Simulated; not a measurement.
**CH$_{6}$F$_{2}$Ge$_{2}$: density, localisation and related maps**

| atom | x (Å) | y (Å) | z (Å) |
| --- | --- | --- | --- |
| C | 1.6022 | 0.0024 | 0.1852 |
| F | -0.6845 | 1.7722 | 0.8181 |
| F | -0.4283 | -0.5327 | 2.2718 |
| Ge | -0.2720 | 0.0851 | 0.6471 |
| Ge | -1.9938 | -0.9515 | -0.6913 |
| H | 2.1760 | 0.5426 | 0.9528 |
| H | 1.9415 | -1.0431 | 0.1495 |
| H | 1.7755 | 0.4731 | -0.7935 |
| H | -1.9701 | -0.3551 | -2.1045 |
| H | -3.3547 | -0.6928 | -0.0394 |
| H | -1.7343 | -2.4610 | -0.7762 |

Geometry: r2SCAN-D4/def2-SVP.

Level of theory: isolated molecule in a Gaussian basis; Kohn-Sham density functional theory, functional PBE0.

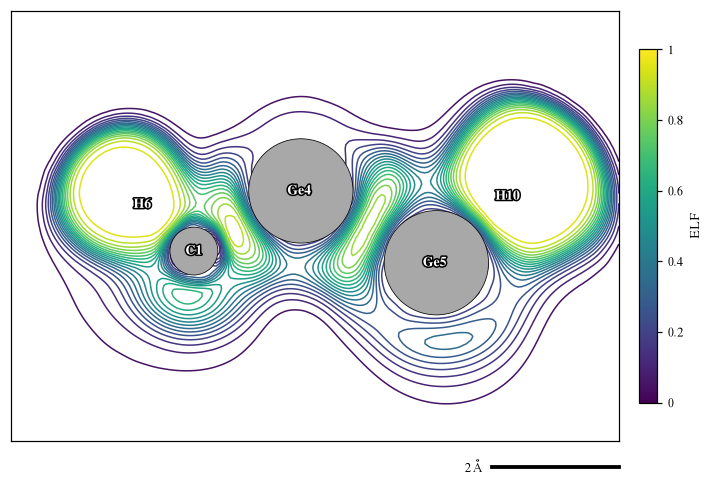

Figure 1. ELF on the plane of atoms C1, Ge4 and Ge5. Grey discs cover the atomic cores.

> Describe what can be read from this map.

- The section cuts through C, Ge and H sites.
- C–Ge (1.93 Å): the ELF peaks at about 0.90 in the valence shell of C, 0.7 Å from its nucleus, and is about 0.70 at the midpoint.
- Ge–Ge (2.41 Å): the ELF peaks at about 0.85 between the atoms (a covalent bond).
- C–H (1.10 Å): the ELF climbs to about 1 towards the hydrogen, as it does in any bond to H: an ordinary covalent bond to hydrogen.
- Ge–H (1.53 Å): the ELF climbs to about 1 towards the hydrogen.

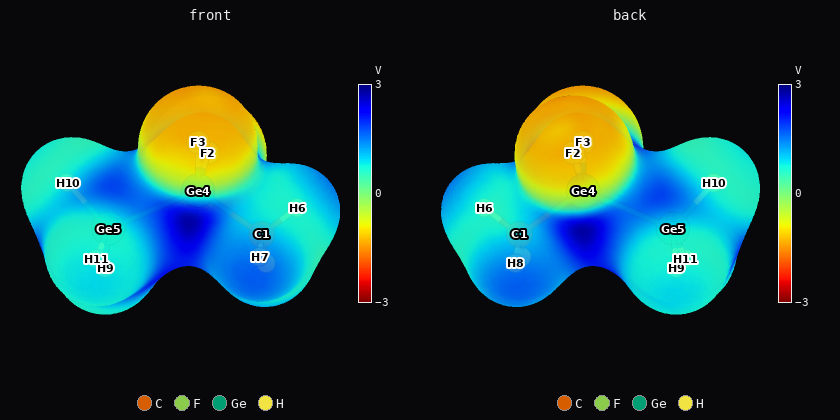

Figure 2. The molecular electrostatic potential painted on the density surface at 0.004 e/bohr³, seen from the front and from behind; red is negative and blue positive.

> Describe the electrostatic potential map.

The most negative region (about −1.4 V) lies over F2 and F3, the most positive (about +2.6 V) over Ge4.

> How polar is the molecule by this calculation?

Its dipole moment is 3.42 D.

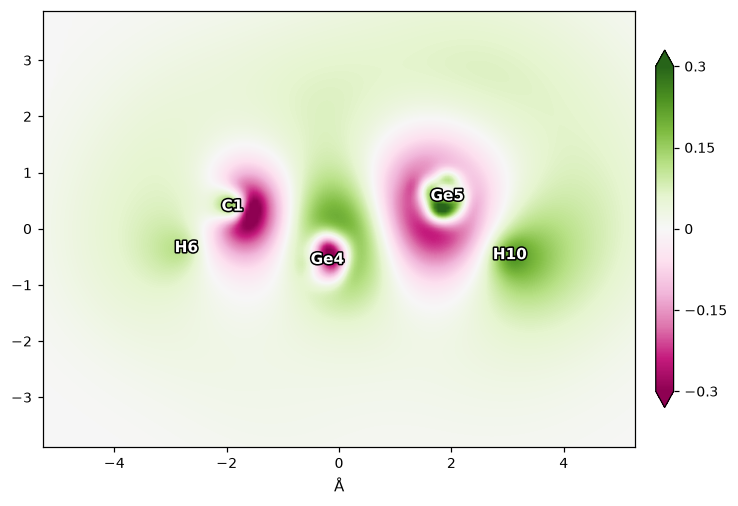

Figure 3. One frontier orbital on the plane of atoms Ge4, Ge5 and H10 (values in Å⁻³ᐟ²; the overall sign is arbitrary).

> Which orbital is it: HOMO or LUMO?

The LUMO, at −0.33 eV. Its weight (Hirshfeld) is mainly on Ge5 (about 35 %), Ge4 (about 15 %), H10 (about 10 %), C1 (about 10 %), H9 (about 5 %) and H11 (about 5 %).

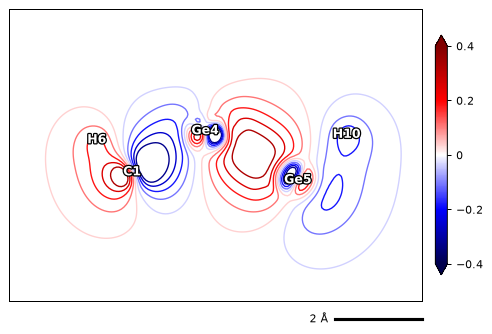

Figure 4. One frontier orbital on the plane of atoms Ge4, C1 and H6 (values in Å⁻³ᐟ²; the overall sign is arbitrary).

> Which orbital is it: HOMO or LUMO?

The HOMO, at −8.50 eV. Its weight (Hirshfeld) is mainly on Ge5 (about 30 %), Ge4 (about 25 %), C1 (about 15 %), F2 (about 5 %) and F3 (about 5 %).

Time and hardware: the run behind this (11 atoms in its input) took 31 s on 2 threads of AMD EPYC (Zen 3). Launch command: `dft run input.yaml --threads 2 --pin off --max-ram 4350MiB --events-out events.jsonl --progress --plain --runs-dir runs`. The host was shared with other jobs. The program was a development build.
